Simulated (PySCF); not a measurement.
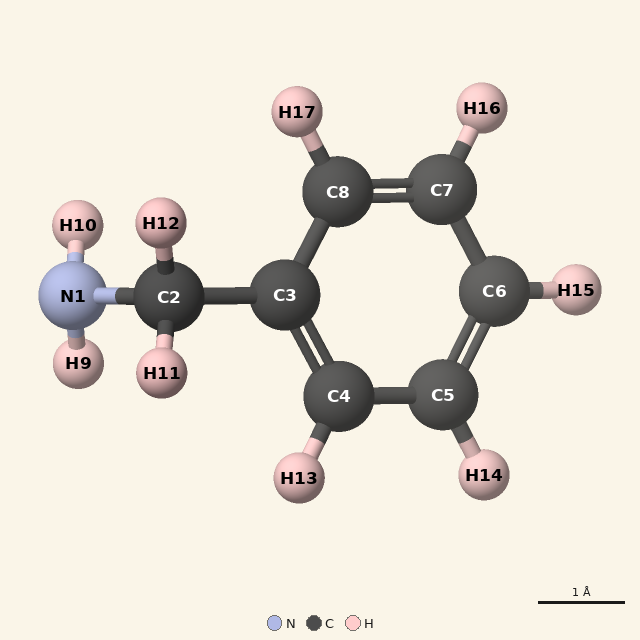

Numbered structure. The computed structure is the end point of a PBE0-D3(BJ)/def2-SVP optimisation. No frequency run is at hand to confirm it as a minimum.

What are the angles C2–N1–H9, N1–C2–C3, N1–C2–H11, C3–C2–H11, C2–C3–C4, C4–C3–C8, C5–C6–C7, C5–C6–H15, C4–C5–C6, C6–C5–H14, C4–C5–H14, C3–C4–C5, C3–C4–H13, C5–C4–H13?

| angle | degrees |
| --- | --- |
| C2–N1–H9 | 109.5 |
| N1–C2–C3 | 115.1 |
| N1–C2–H11 | 108.3 |
| C3–C2–H11 | 109.4 |
| C2–C3–C4 | 120.9 |
| C4–C3–C8 | 118.3 |
| C5–C6–C7 | 119.6 |
| C5–C6–H15 | 120.2 |
| C4–C5–C6 | 120.1 |
| C6–C5–H14 | 120.0 |
| C4–C5–H14 | 119.9 |
| C3–C4–C5 | 121.0 |
| C3–C4–H13 | 119.3 |
| C5–C4–H13 | 119.7 |

The PBE0-D3(BJ)/def2-SVP geometry optimisation behind this (17 atoms in its input) needed 39 s of wall time on one thread (processor not recorded).
